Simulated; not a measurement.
# Amorphous silicon: distribution of bond angles

Amorphous silicon at 2.26 g/cm³. 127 atoms were melted at 2500 K with the modified Tersoff potential of Kumagai and co-workers (2007) and cooled to 300 K at 10 K/ps. After that the atoms were relaxed with r²SCAN in the fixed cell. The density was set from the start. At this density r²SCAN finds a pressure of −1.6 GPa: the cell would rather shrink.

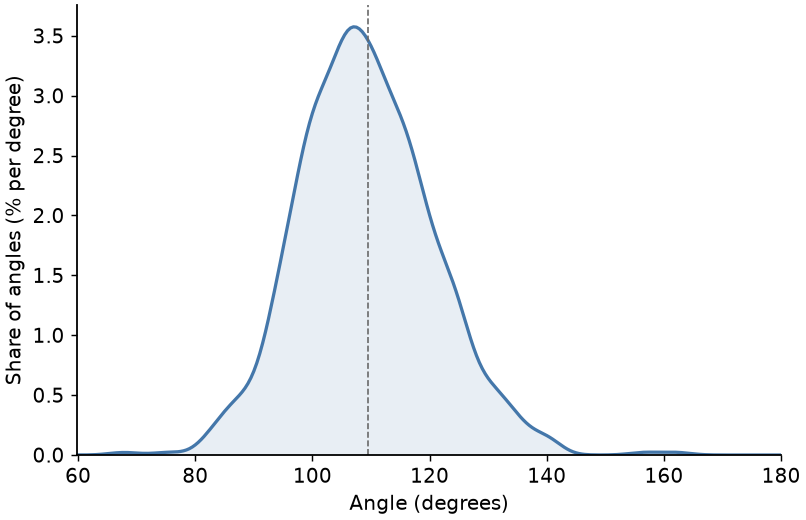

The Si–Si–Si angles average 109.2° with a standard deviation of 11.4°; 125 of the 127 atoms have four neighbours, and a regular tetrahedron has 109.5° (dashed). The curve is smoothed by 2.5°.

Unless a measurement is named, the values are calculated.

Cost of the run (relaxation of atoms, r2SCAN, Si, 127 atoms, k-mesh 1×1×1, cutoff 500 eV): 11 min of wall time on 4 threads of Arm Neoverse V2, shared host.
